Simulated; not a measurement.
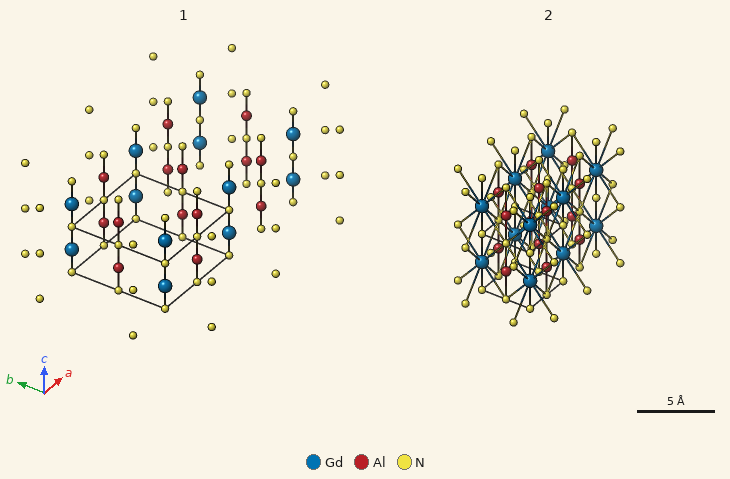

Two geometries of a crystal of GdAl2N3 (a generated structure, set up in P4/mmm) (coarse preliminary run), drawn at one scale. One is the start of a relaxation, the other its converged end. A ball-and-stick model of the cell of the calculation, repeated 2 × 1 × 2 with one cell outlined, seen from a free direction.

Computed with an electronic-structure code, DFT PBE, scalar-relativistic, plane waves, PAW. Set-up: plane-wave cutoff 420 eV; k-point mesh 4 × 4 × 4; occupations gaussian; smearing width 0.1 eV; collinear spin; cell and atoms relaxed; force threshold 0.04 eV/Å; at most 70 steps.

Which geometry has the lower energy?

Structure 1 is the relaxed one. Over 22 accepted moves (26 points after the start) the energy falls by 4053 meV per atom. All forces vanish by symmetry, so only the cell relaxes. The pressure goes from 91.68 to 0.15 GPa. The SCF was repeated 4 times at an unchanged geometry on a basis and grid sized afresh for the cell, which shifted the energy by 404 meV per atom at most. The atoms keep their places relative to the cell (all moves are under 0.005 Å). The volume changes by +205.4 %, with a = b 3.836 → 7.434 Å (+93.8 %), c 4.470 → 3.635 Å (−18.7 %). Near-neighbour distances that change, for instance: Al–Gd 1.918 → 3.717 Å, N–N 1.918 → 3.717 Å, Gd–N 2.945 → 4.137 Å, Al–N 2.235 → 1.817 Å. Bonds break, among them: Gd–N (2.95 → 4.14 Å). The space group stays P4/mmm (No. 123). The run may lie on a higher electronic state than the lowest, so the end point isn't shown to be the ground-state structure.

Limits of the set-up: the k-point mesh is coarse for a cell with partly filled bands; layers or molecules are held without a dispersion correction, so their spacing is unreliable.

The PBE cell relaxation behind this (6 atoms in its input) took 6 min of wall time on one thread of Arm Neoverse V1, with a peak memory of 0.52 GiB. Command: `dft run input.yaml --threads 1 --pin off --max-ram 2560MiB --backend cpu --events-out ev --progress --plain --runs-dir out`. The host was shared, so the time is rough. The program was a development build.
